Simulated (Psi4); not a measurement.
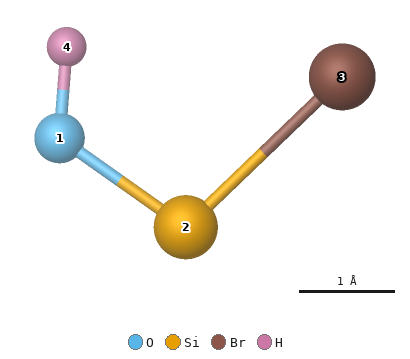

The structure (ball-and-stick view, seen on its broad side; atoms are numbered from 1 in the order of the input).

**Run report: SiHBrO, single-point calculation**

System: SiHBrO.
Method: PBE0/def2-SVP, RKS (Psi4 1.11).

The geometry comes from this level: PBE0-D4/def2-TZVP.

## Log
```
Psi4 1.11 release

   => Loading Basis Set <=

    Name: DEF2-SVP
    Role: ORBITAL
    Keyword: BASIS

         ---------------------------------------------------------
                                   SCF
                              RKS Reference
                        1 Threads,   1525 MiB Core
         ---------------------------------------------------------

  ==> Geometry <==

    Molecular point group: c1
    Full point group: C1

    Geometry (in Angstrom), charge = 0, multiplicity = 1:

       Center              X                  Y                   Z               Mass
    ------------   -----------------  -----------------  -----------------  -----------------
         O           -1.714393680139     1.039406861961    -0.951753696867    15.994914619570
         SI          -1.419693680139    -0.225293138039     0.042546303133    27.976926534650
         BR           0.863406319861    -0.150893138039     0.194346303133    78.918337600000
         H           -0.990593680139     1.573706861961    -1.294453696867     1.007825032230

  Running in c1 symmetry.

  Rotational constants: A =      0.69244  B =      0.09310  C =      0.08206 [cm^-1]
  Rotational constants: A =  20758.75868  B =   2790.96600  C =   2460.19818 [MHz]
  Nuclear repulsion =  211.840014137076139

  Charge       = 0
  Multiplicity = 1
  Electrons    = 58
  Nalpha       = 29
  Nbeta        = 29

  ==> Algorithm <==

  SCF Algorithm Type is DF.
  DIIS enabled.
  MOM disabled.
  Fractional occupation disabled.
  Guess Type is CORE.
  Energy threshold   = 1.00e-06
  Density threshold  = 1.00e-06
  Integral threshold = 1.00e-12

  ==> Primary Basis <==

  Basis Set: DEF2-SVP
    Blend: DEF2-SVP
    Number of shells: 29
    Number of basis functions: 69
    Number of Cartesian functions: 74
    Spherical Harmonics?: true
    Max angular momentum: 2

  ==> DFT Potential <==

   => LibXC <=

    Version 7.1.2

   => Composite Functional: PBE0 <=

    PBE0 Hyb-GGA Exchange-Correlation Functional

    Deriv               =              1
    GGA                 =           TRUE
    Meta                =          FALSE

    Exchange Hybrid     =           TRUE
    MP2 Hybrid          =          FALSE

   => Exchange Functionals <=

    0.7500   Perdew, Burke & Ernzerhof

   => Exact (HF) Exchange <=

    0.2500               HF

   => Correlation Functionals <=

    1.0000   Perdew, Burke & Ernzerhof

   => LibXC Density Thresholds  <==

    XC_HYB_GGA_XC_PBEH:  1.00E-15

   => Molecular Quadrature <=

    Radial Scheme          =       TREUTLER
    Pruning Scheme         =           NONE
    Nuclear Scheme         =       TREUTLER

    Blocking Scheme        =         OCTREE
    BS radius alpha        =              1
    Pruning alpha          =              1
    Radial Points          =             75
    Spherical Points       =            302
    Total Points           =          85422
    Total Blocks           =            704
    Max Points             =            256
    Max Functions          =             67
    Weights Tolerance      =       1.00E-15

   => Loading Basis Set <=

    Name: (DEF2-SVP AUX)
    Role: JKFIT
    Keyword: DF_BASIS_SCF

  ==> Integral Setup <==

  DFHelper Memory: AOs need 0.020 GiB; user supplied 0.995 GiB.
  SCF_SUBTYPE=INCORE selected. In-core MEM_DF algorithm will be used.
  Using in-core AOs.

  ==> MemDFJK: Density-Fitted J/K Matrices <==

    J tasked:                   Yes
    K tasked:                   Yes
    wK tasked:                   No
    Memory [MiB]:              1018
    Algorithm:                 Core
    Schwarz Cutoff:           1E-12
    Mask sparsity (%):       3.3186
    Fitting Condition:        1E-10

   => Auxiliary Basis Set <=

  Basis Set: (DEF2-SVP AUX)
    Blend: DEF2-UNIVERSAL-JKFIT
    Number of shells: 129
    Number of basis functions: 489
    Number of Cartesian functions: 639
    Spherical Harmonics?: true
    Max angular momentum: 5

  Cached 100.0% of DFT collocation blocks in 0.123 [GiB].

  Minimum eigenvalue in the overlap matrix is 2.1782613754E-02.
  Reciprocal condition number of the overlap matrix is 5.5023756115E-03.
    Using symmetric orthogonalization.

  ==> Pre-Iterations <==

  SCF Guess: Core (One-Electron) Hamiltonian.

   -------------------------------------------------------
    Irrep   Nso     Nmo     Nalpha   Nbeta   Ndocc  Nsocc
   -------------------------------------------------------
     A         69      69      29      29      29       0
   -------------------------------------------------------
    Total      69      69      29      29      29       0
   -------------------------------------------------------

  ==> Iterations <==

                           Total Energy        Delta E     RMS |[F,P]|

   @DF-RKS iter   1: -2836.47883094192321   -2.83648e+03   7.22195e-02 ADIIS/DIIS
   @DF-RKS iter   2: -2447.28103435092999    3.89198e+02   1.88815e-01 ADIIS
   @DF-RKS iter   3: -2924.52055278489615   -4.77240e+02   4.46287e-02 ADIIS/DIIS
   @DF-RKS iter   4: -2919.26724803737307    5.25330e+00   5.85266e-02 ADIIS/DIIS
   @DF-RKS iter   5: -2937.94226288507434   -1.86750e+01   1.56387e-02 ADIIS/DIIS
   @DF-RKS iter   6: -2936.57683377258127    1.36543e+00   2.49590e-02 ADIIS/DIIS
   @DF-RKS iter   7: -2938.51780630281337   -1.94097e+00   5.24567e-03 ADIIS/DIIS
   @DF-RKS iter   8: -2938.56866130060780   -5.08550e-02   9.39629e-04 ADIIS/DIIS
   @DF-RKS iter   9: -2938.57067240076776   -2.01110e-03   2.39465e-04 ADIIS/DIIS
   @DF-RKS iter  10: -2938.57081043525795   -1.38034e-04   1.44793e-04 ADIIS/DIIS
   @DF-RKS iter  11: -2938.57085903564621   -4.86004e-05   3.09916e-05 DIIS
   @DF-RKS iter  12: -2938.57086104126211   -2.00562e-06   6.36519e-06 DIIS
   @DF-RKS iter  13: -2938.57086113571677   -9.44547e-08   1.32115e-06 DIIS
   @DF-RKS iter  14: -2938.57086114004051   -4.32374e-09   1.82568e-07 DIIS
  Energy and wave function converged.

  ==> Post-Iterations <==

   Electrons on quadrature grid:
      Ntotal   =   58.0000091723 ; deviation = 9.172e-06

    Orbital Energies [Eh]
    ---------------------

    Doubly Occupied:

       1A   -483.184885     2A    -66.301025     3A    -62.619215
       4A    -56.407619     5A    -56.406476     6A    -56.406009
       7A    -19.246636     8A     -8.765130     9A     -6.575133
      10A     -6.570218    11A     -6.568680    12A     -5.388491
      13A     -3.726690    14A     -3.725163    15A     -3.721003
      16A     -2.661634    17A     -2.660426    18A     -2.659220
      19A     -2.655278    20A     -2.655189    21A     -1.049934
      22A     -0.787733    23A     -0.597164    24A     -0.465141
      25A     -0.397602    26A     -0.388519    27A     -0.317561
      28A     -0.313263    29A     -0.273237

    Virtual:

      30A     -0.075524    31A      0.008367    32A      0.047893
      33A      0.098528    34A      0.171298    35A      0.323905
      36A      0.359743    37A      0.374266    38A      0.387516
      39A      0.406154    40A      0.463758    41A      0.481071
      42A      0.534485    43A      0.552005    44A      0.556549
      45A      0.602390    46A      0.605386    47A      0.648615
      48A      0.673841    49A      0.736303    50A      0.751102
      51A      0.791018    52A      0.983106    53A      1.036600
      54A      1.063691    55A      1.144835    56A      1.250098
      57A      1.456798    58A      1.671221    59A      2.209411
      60A      2.670376    61A      2.823231    62A      2.928428
      63A      3.127378    64A      3.450714    65A      3.455724
      66A      3.489633    67A      3.500907    68A      3.662927
      69A      3.667855

    Final Occupation by Irrep:
              A
    DOCC [    29 ]
    NA   [    29 ]
    NB   [    29 ]

  @DF-RKS Final Energy: -2938.57086114004051

   => Energetics <=

    Nuclear Repulsion Energy =            211.8400141370761389
    One-Electron Energy =               -4509.9782303278425388
    Two-Electron Energy =                1450.6714219853904524
    DFT Exchange-Correlation Energy =     -91.1040669346644449
    Empirical Dispersion Energy =           0.0000000000000000
    VV10 Nonlocal Energy =                  0.0000000000000000
    Total Energy =                      -2938.5708611400409609

Computation Completed

Properties will be evaluated at   0.000000,   0.000000,   0.000000 [a0]

Properties computed using the SCF density matrix

 Multipole Moments:

 ------------------------------------------------------------------------------------
     Multipole            Electronic (a.u.)      Nuclear  (a.u.)        Total (a.u.)
 ------------------------------------------------------------------------------------

 L = 1.  Multiply by 2.5417464519 to convert [e a0] to [Debye]
 Dipole X            :          8.1265638           -8.2434265           -0.1168627
 Dipole Y            :         -2.3920904            2.7469021            0.3548117
 Dipole Z            :          2.5726262           -2.8548365           -0.2822103
 Magnitude           :                                                    0.4681783

 ------------------------------------------------------------------------------------

	total time  =          3 seconds =       0.05 minutes

  Variable Map:
  ----------------------------------------------------------------------------
  "CURRENT ENERGY"              =>   -2938.570861140041
  "CURRENT REFERENCE ENERGY"    =>   -2938.570861140041
  "DD SOLVATION ENERGY"         =>       0.000000000000
  "DFT FUNCTIONAL TOTAL ENERGY" =>   -2938.570861140041
  "DFT TOTAL ENERGY"            =>   -2938.570861140041
  "DFT VV10 ENERGY"             =>       0.000000000000
  "DFT XC ENERGY"               =>     -91.104066934664
  "GRID ELECTRONS ALPHA"        =>      29.000004586145
  "GRID ELECTRONS BETA"         =>      29.000004586145
  "GRID ELECTRONS TOTAL"        =>      58.000009172289
  "NUCLEAR REPULSION ENERGY"    =>     211.840014137076
  "ONE-ELECTRON ENERGY"         =>   -4509.978230327843
  "PCM POLARIZATION ENERGY"     =>       0.000000000000
  "PE ENERGY"                   =>       0.000000000000
  "SCF ITERATION ENERGY"        =>   -2938.570861140041
  "SCF ITERATIONS"              =>      14.000000000000
  "SCF TOTAL ENERGY"            =>   -2938.570861140041
  "TWO-ELECTRON ENERGY"         =>    1450.671421985390
  "XC GRID RADIAL POINTS"       =>      75.000000000000
  "XC GRID SPHERICAL POINTS"    =>     302.000000000000
  "XC GRID TOTAL POINTS"        =>   85422.000000000000

  Array Variable Map:
  ----------------------------------------------------------------------------
  "CURRENT DIPOLE"              =>      -0.116862744637 ... -0.282210304684 1 by 3
  "SCF DIPOLE"                  =>      -0.116862744637 ... -0.282210304684 1 by 3
  "SCF TOTAL ENERGIES"          =>   -2836.478830941923 ... -2938.570861140041 1 by 14

    Psi4 run time: 0:00:03.09
```

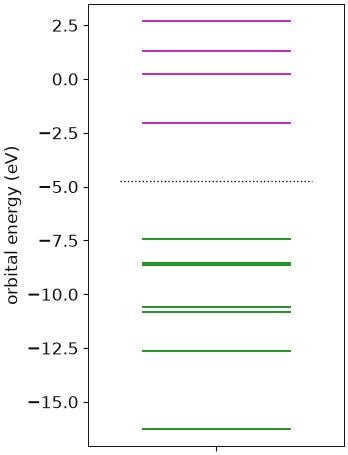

Orbital energies near the frontier; the dotted line parts filled from empty levels, and levels within 0.02 eV of each other stand side by side. Highest filled −7.44 eV, lowest empty −2.06 eV, 5.38 eV apart.

This output came from the following input.

## Input (input.in)
```
memory 1600 MB

molecule system {
  0 1
  O     -0.885200     0.465100    -0.454500
  Si    -0.590500    -0.799600     0.539800
  Br     1.692600    -0.725200     0.691600
  H     -0.161400     0.999400    -0.797200
  symmetry c1
}

set {
  basis def2-SVP
  reference rks
  scf_type df
  guess core
}

energy('pbe0')
print_variables()
```

Launched with:
```bash
psi4 input.in input.out -n 1
```

## Key numbers

| quantity | value |
| --- | --- |
| outcome | converged |
| total energy | −2938.570861 hartree |
| basis functions | 69 |
| HOMO | −7.44 eV |
| LUMO | −2.06 eV |
| dipole moment | 1.19 D |
| hardware | 1 thread of Intel Xeon (Sapphire Rapids), 64 GiB of memory available, shared host |
| wall time | 4.2 s |
| peak memory | 0.34 GiB |
